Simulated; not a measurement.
## Geometry relaxation, with input and output: InCl2F (charge +1)

The run: geometry relaxation of InCl2F, charge +1, multiplicity 2. Method and program: r2SCAN/def2-SVP, UKS, core potentials def2-SVP.

The geometry comes from this level: PBE0-D4/def2-TZVP. Figures and captions count atoms from 1; the log counts them from 0 in places.

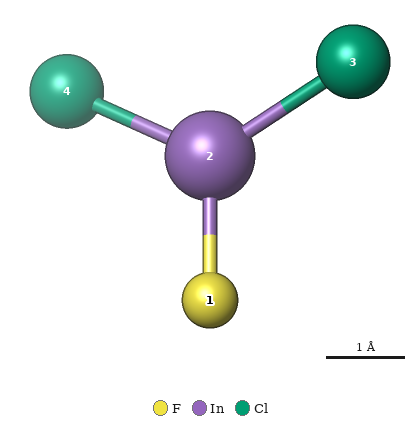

The starting structure (ball-and-stick view, seen at a tilt; atoms are numbered from 1 in the order of the input). Sticks mark near contacts.

## Input
```yaml
crystal:
  periodic: [false, false, false]
  atoms:
    - {symbol: F, position_ang: [0.230900, 0.992100, 1.678900]}
    - {symbol: In, position_ang: [0.019100, 0.009200, 0.035600]}
    - {symbol: Cl, position_ang: [1.200200, -1.933300, -0.195800]}
    - {symbol: Cl, position_ang: [-1.394700, 0.871700, -1.539000]}
basis:
  gaussian: {orbitals: def2-SVP}
total_charge: 1
magnetization: {spin_polarized: true, initial_magnetization: 1}
hamiltonian: {xc: r2scan}
relax: {}
```

Machine: 1 thread of Arm Neoverse V2, 24 GiB of memory available, shared host.

Launched with:
```bash
dft run run.yaml --threads 1 --pin off --max-ram 3480MiB --events-out events.jsonl --progress --plain --runs-dir runs
```

## What the program printed
```
The last accepted step is kept in runs//last_step.txt (removed where the run ends without a failure and the disk answers)
Functional definition: r2SCAN
  name "r2SCAN"
  parameter k0 = 0.174
  parameter k1 = 0.065
  parameter a1 = 4.9479
  exchange = r2scan_x(k0 = k0, k1 = k1, a1 = a1)
  correlation = r2scan_c
854 factors; their error is unknown
mean field evaluation 1: about -32908.1968 eV, gradient 4.9e1 eV
mean field evaluation 2: about -32661.0182 eV, gradient 1.6e2 eV
mean field evaluation 4: about -32905.9704 eV, gradient 4.1e1 eV
mean field evaluation 8: about -32915.6376 eV, gradient 1.2e1 eV
mean field evaluation 16: about -32916.9225 eV, gradient 5.8e-2 eV
mean field evaluation 32: about -32914.3725 eV, gradient 2.1e1 eV
mean field evaluation 64: about -32916.8761 eV, gradient 9.9e-2 eV
mean field evaluation 96: about -32916.8635 eV, gradient 2.9e-2 eV
mean field -32916.92250508 eV, -1209.6745901704 hartree, gradient 2.3e-6 eV, S^2 0.752824; 11 other end points of the search recorded, 0 dependent functions left out
the calculation of the forces begins
reference -32916.92252431 eV, -1209.6745908769 hartree; 32, 31 occupied and 44, 45 virtual orbitals, 854 factors
relax step   1: F+E_penalty+E_count = -32916.92250508 eV  Δ(F+E_penalty+E_count) = +0.000e0 eV  max|allowed force component| = 1.132e0 eV/Å  Δτ_max = 0.0000 Å  (572 SCF iters, accepted)
these checks for a lower state are left out or cut short: starts, cluster_reference, orbital_swaps, neighbouring_geometries, increment
854 factors; their error is unknown
mean field evaluation 128: about -32917.0562 eV, gradient 1.9e-4 eV
mean field evaluation 160: about -32916.9755 eV, gradient 2.2e-6 eV
mean field -32917.05624276 eV, -1209.6795049392 hartree, gradient 9.2e-6 eV, S^2 0.753191; 2 other end points of the search recorded, 0 dependent functions left out
the calculation of the forces begins
reference -32917.05626185 eV, -1209.6795056409 hartree; 32, 31 occupied and 44, 45 virtual orbitals, 854 factors
relax step   2: F+E_penalty+E_count = -32917.05624276 eV  Δ(F+E_penalty+E_count) = -1.337e-1 eV  max|allowed force component| = 4.599e-1 eV/Å  Δτ_max = 0.0769 Å  (296 SCF iters, accepted)
these checks for a lower state are left out or cut short: starts, cluster_reference, orbital_swaps, neighbouring_geometries, increment
854 factors; their error is unknown
mean field evaluation 192: about -32917.0045 eV, gradient 8.6e-2 eV
mean field -32917.10024294 eV, -1209.6811219162 hartree, gradient 2.7e-6 eV, S^2 0.753999; 1 other end points of the search recorded, 0 dependent functions left out
the calculation of the forces begins
reference -32917.10026202 eV, -1209.6811226172 hartree; 32, 31 occupied and 44, 45 virtual orbitals, 854 factors
relax step   3: F+E_penalty+E_count = -32917.10024294 eV  Δ(F+E_penalty+E_count) = -4.400e-2 eV  max|allowed force component| = 1.758e-1 eV/Å  Δτ_max = 0.0971 Å  (142 SCF iters, accepted)
these checks for a lower state are left out or cut short: starts, cluster_reference, orbital_swaps, neighbouring_geometries, increment
854 factors; their error is unknown
mean field -32917.17756655 eV, -1209.6839635063 hartree, gradient 5.6e-6 eV, S^2 0.754768; 0 other end points of the search recorded, 0 dependent functions left out
the calculation of the forces begins
reference -32917.17758541 eV, -1209.6839641996 hartree; 32, 31 occupied and 44, 45 virtual orbitals, 854 factors
relax step   4: F+E_penalty+E_count = -32917.17756655 eV  Δ(F+E_penalty+E_count) = -7.732e-2 eV  max|allowed force component| = 5.244e-1 eV/Å  Δτ_max = 0.1952 Å  (68 SCF iters, accepted)
these checks for a lower state are left out or cut short: starts, cluster_reference, orbital_swaps, neighbouring_geometries, increment
854 factors; their error is unknown
mean field -32917.28774144 eV, -1209.6880123590 hartree, gradient 1.5e-5 eV, S^2 0.754636; 0 other end points of the search recorded, 0 dependent functions left out
the calculation of the forces begins
reference -32917.28776024 eV, -1209.6880130498 hartree; 32, 31 occupied and 44, 45 virtual orbitals, 854 factors
relax step   5: F+E_penalty+E_count = -32917.28774144 eV  Δ(F+E_penalty+E_count) = -1.102e-1 eV  max|allowed force component| = 2.654e-1 eV/Å  Δτ_max = 0.1925 Å  (45 SCF iters, accepted)
these checks for a lower state are left out or cut short: starts, cluster_reference, orbital_swaps, neighbouring_geometries, increment
854 factors; their error is unknown
mean field evaluation 224: about -32917.3015 eV, gradient 5.0e0 eV
mean field -32917.39174800 eV, -1209.6918345293 hartree, gradient 1.6e-5 eV, S^2 0.754208; 0 other end points of the search recorded, 0 dependent functions left out
the calculation of the forces begins
reference -32917.39176659 eV, -1209.6918352127 hartree; 32, 31 occupied and 44, 45 virtual orbitals, 854 factors
relax step   6: F+E_penalty+E_count = -32917.39174800 eV  Δ(F+E_penalty+E_count) = -1.040e-1 eV  max|allowed force component| = 1.653e-1 eV/Å  Δτ_max = 0.1948 Å  (41 SCF iters, accepted)
these checks for a lower state are left out or cut short: starts, cluster_reference, orbital_swaps, neighbouring_geometries, increment
854 factors; their error is unknown
mean field -32917.40006624 eV, -1209.6921402191 hartree, gradient 2.3e-5 eV, S^2 0.754142; 0 other end points of the search recorded, 0 dependent functions left out
the calculation of the forces begins
reference -32917.40008480 eV, -1209.6921409014 hartree; 32, 31 occupied and 44, 45 virtual orbitals, 854 factors
relax step   7: F+E_penalty+E_count = -32917.40006624 eV  Δ(F+E_penalty+E_count) = -8.318e-3 eV  max|allowed force component| = 1.199e-1 eV/Å  Δτ_max = 0.0235 Å  (37 SCF iters, accepted)
these checks for a lower state are left out or cut short: starts, cluster_reference, orbital_swaps, neighbouring_geometries, increment
854 factors; their error is unknown
mean field -32917.40910546 eV, -1209.6924724046 hartree, gradient 1.2e-5 eV, S^2 0.754002; 0 other end points of the search recorded, 0 dependent functions left out
the calculation of the forces begins
reference -32917.40912396 eV, -1209.6924730842 hartree; 32, 31 occupied and 44, 45 virtual orbitals, 854 factors
relax step   8: F+E_penalty+E_count = -32917.40910546 eV  Δ(F+E_penalty+E_count) = -9.039e-3 eV  max|allowed force component| = 2.031e-2 eV/Å  Δτ_max = 0.0537 Å  (36 SCF iters, accepted)
these checks for a lower state are left out or cut short: starts, cluster_reference, orbital_swaps, neighbouring_geometries, increment
854 factors; their error is unknown
mean field -32917.40911370 eV, -1209.6924727072 hartree, gradient 3.9e-5 eV, S^2 0.754001; 0 other end points of the search recorded, 0 dependent functions left out
the calculation of the forces begins
reference -32917.40913219 eV, -1209.6924733868 hartree; 32, 31 occupied and 44, 45 virtual orbitals, 854 factors
relax step   9: F+E_penalty+E_count = -32917.40911370 eV  Δ(F+E_penalty+E_count) = -8.236e-6 eV  max|allowed force component| = 8.761e-4 eV/Å  Δτ_max = 0.0007 Å  (26 SCF iters, accepted)
854 factors; their error is unknown
mean field evaluation 256: about -32917.2952 eV, gradient 5.0e0 eV
mean field evaluation 288: about -32916.5484 eV, gradient 7.2e-1 eV
```

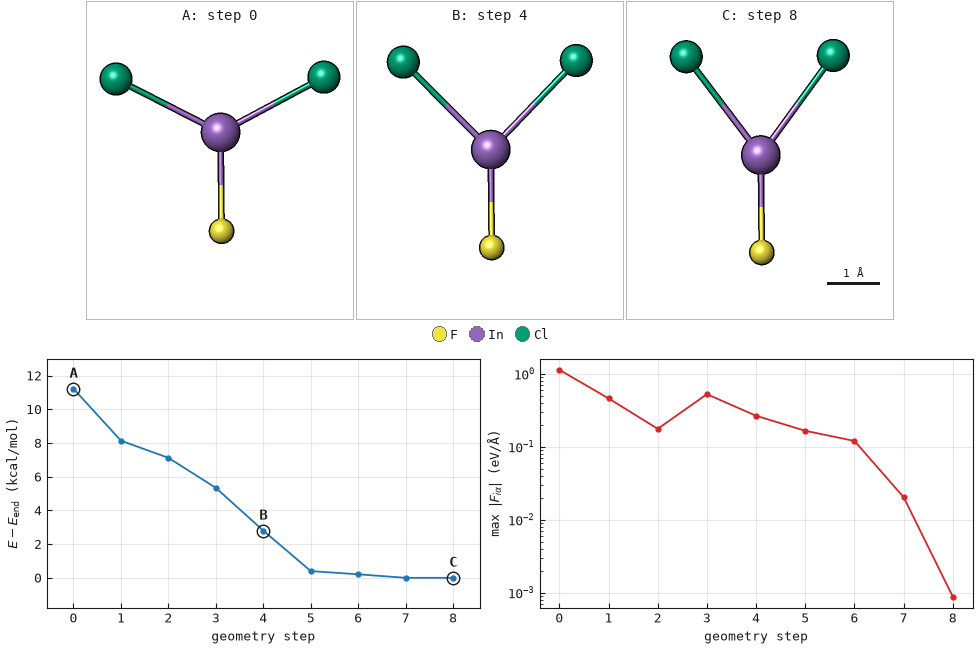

Frames of the relaxation (ball-and-stick view, seen at a tilt) above the curves, on which the letters mark them (the first geometry is step 0 here and step 1 in the log).

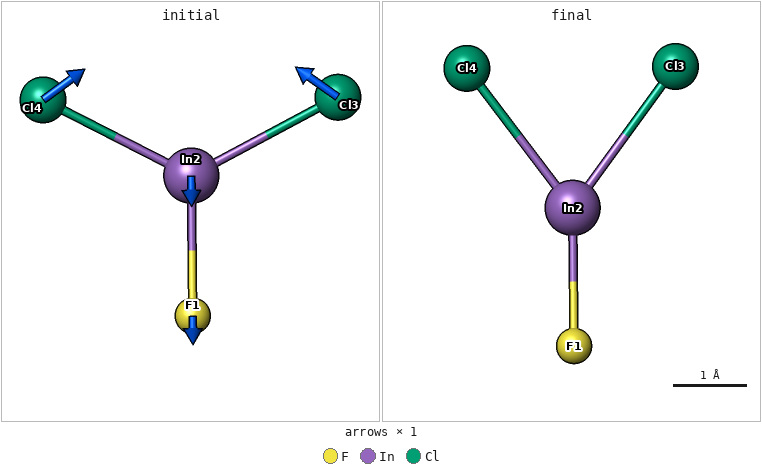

Before (left) and after (right) the relaxation, at one scale (ball-and-stick view, seen at a tilt). The blue arrows give the displacements, at true length. After 8 geometry steps the energy has fallen by 11.2 kcal/mol. The largest force component goes from 1.1 to 0.00088 eV/Å. The largest moves after the best rigid fit, 0.73 Å, are those of Cl3 and Cl4. By element the largest moves are Cl 0.73 Å, In 0.44 Å, F 0.41 Å. Distances before and after: In2–Cl3 2.285 → 2.403 Å, F1–In2 1.926 → 1.898 Å. Among the angles that change: Cl3–In2–Cl4 124.8° → 73.2°, F1–In2–Cl3 117.6° → 143.4°. (Atoms are counted from 1 in the order of the input.)

```
mean field -32917.40911370 eV, -1209.6924727072 hartree, gradient 3.9e-5 eV, S^2 0.754001; 5 other end points of the search recorded, 0 dependent functions left out
the calculation of the forces begins
reference -32917.40913219 eV, -1209.6924733868 hartree; 32, 31 occupied and 44, 45 virtual orbitals, 854 factors
Total energy: -32917.40913219 eV, -1209.6924733868 hartree
Atom 0 at     0.276410     1.203370     2.032162 Å, force    -0.000083    -0.000387    -0.000647 eV/Å
Atom 1 at     0.067716     0.234800     0.412717 Å, force     0.000110     0.000528     0.000876 eV/Å
Atom 2 at     0.773406    -1.741252    -0.757542 Å, force     0.000029    -0.000118    -0.000095 eV/Å
Atom 3 at    -1.062032     0.242782    -1.707637 Å, force    -0.000055    -0.000023    -0.000134 eV/Å
Dipole moment:    -0.028169    -0.130736    -0.218590 e Å
```

## Trajectory as extended XYZ (Å, eV, eV/Å), 9 frames, from step=1 to step=9
```
4
Properties=species:S:1:pos:R:3:forces:R:3 step=1 energy=-32916.92251
F     0.2309    0.9921    1.6789    0.0541   0.2515   0.4204
In    0.0191    0.0092    0.0356    0.0963   0.4488   0.7497
Cl    1.2002   -1.9333   -0.1958    0.6478  -1.1318  -0.2109
Cl   -1.3947    0.8717   -1.5390   -0.7982   0.4315  -0.9592
4
Properties=species:S:1:pos:R:3:forces:R:3 step=2 energy=-32917.05624
F     0.2379    1.0246    1.7332   -0.0352  -0.1632  -0.2728
In    0.0241    0.0326    0.0746    0.0593   0.2751   0.4599
Cl    1.2288   -1.9986   -0.2246   -0.0312  -0.0353  -0.1035
Cl   -1.4353    0.8812   -1.6035    0.0071  -0.0766  -0.0836
4
Properties=species:S:1:pos:R:3:forces:R:3 step=3 energy=-32917.10024
F     0.2445    1.0554    1.7846   -0.0081  -0.0379  -0.0634
In    0.0337    0.0767    0.1485    0.0104   0.0479   0.0803
Cl    1.1801   -1.9922   -0.3083   -0.1592   0.1659  -0.0902
Cl   -1.4028    0.7998   -1.6451    0.1569  -0.1758   0.0733
4
Properties=species:S:1:pos:R:3:forces:R:3 step=4 energy=-32917.17757
F     0.2561    1.1098    1.8755    0.0325   0.1508   0.2520
In    0.0479    0.1424    0.2584   -0.0675  -0.3138  -0.5244
Cl    1.0674   -1.9445   -0.4603   -0.2816   0.4050  -0.0186
Cl   -1.3160    0.6319   -1.6939    0.3166  -0.2419   0.2909
4
Properties=species:S:1:pos:R:3:forces:R:3 step=5 energy=-32917.28774
F     0.2658    1.1547    1.9505   -0.0184  -0.0857  -0.1432
In    0.0561    0.1805    0.3221    0.0088   0.0411   0.0687
Cl    0.9467   -1.8651   -0.5875   -0.2201   0.2654  -0.0791
Cl   -1.2131    0.4697   -1.7054    0.2297  -0.2209   0.1536
4
Properties=species:S:1:pos:R:3:forces:R:3 step=6 energy=-32917.39175
F     0.2735    1.1904    2.0104   -0.0014  -0.0068  -0.0112
In    0.0648    0.2209    0.3896   -0.0030  -0.0132  -0.0224
Cl    0.8232   -1.7786   -0.7108   -0.1415   0.1653  -0.0576
Cl   -1.1060    0.3069   -1.7094    0.1459  -0.1453   0.0912
4
Properties=species:S:1:pos:R:3:forces:R:3 step=7 energy=-32917.40007
F     0.2744    1.1942    2.0168   -0.0011  -0.0052  -0.0087
In    0.0657    0.2250    0.3964   -0.0006  -0.0020  -0.0036
Cl    0.8082   -1.7671   -0.7248   -0.1067   0.1199  -0.0496
Cl   -1.0927    0.2876   -1.7087    0.1084  -0.1126   0.0619
4
Properties=species:S:1:pos:R:3:forces:R:3 step=8 energy=-32917.40910
F     0.2764    1.2034    2.0321   -0.0018  -0.0084  -0.0140
In    0.0677    0.2345    0.4122    0.0026   0.0122   0.0203
Cl    0.7738   -1.7415   -0.7571   -0.0001  -0.0022  -0.0030
Cl   -1.0624    0.2433   -1.7076   -0.0007  -0.0016  -0.0033
4
Properties=species:S:1:pos:R:3:forces:R:3 step=9 energy=-32917.40911
F     0.2764    1.2034    2.0322   -0.0001  -0.0004  -0.0006
In    0.0677    0.2348    0.4127    0.0001   0.0005   0.0009
Cl    0.7734   -1.7413   -0.7575    0.0000  -0.0001  -0.0001
Cl   -1.0620    0.2428   -1.7076   -0.0001   0.0000  -0.0001
```

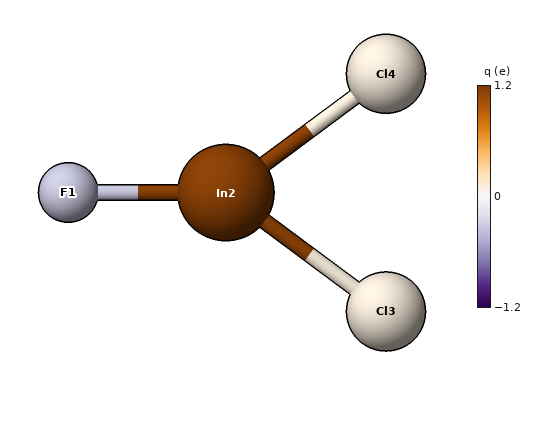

Mulliken charges, as the colour of each atom (ball-and-stick view, seen on its broad side; atoms are numbered from 1 in the order of the input). By element: F −0.31, In +1.13 and Cl +0.09 e.

## Results in brief

- outcome: converged
- total energy: −1209.692473 hartree
- basis functions: 76
- largest force: 0.001 eV/Å
- ⟨S²⟩: 0.754
- SCF solution under orbital rotations: stable
- wall time: 4.9 min
- peak memory: 0.23 GiB
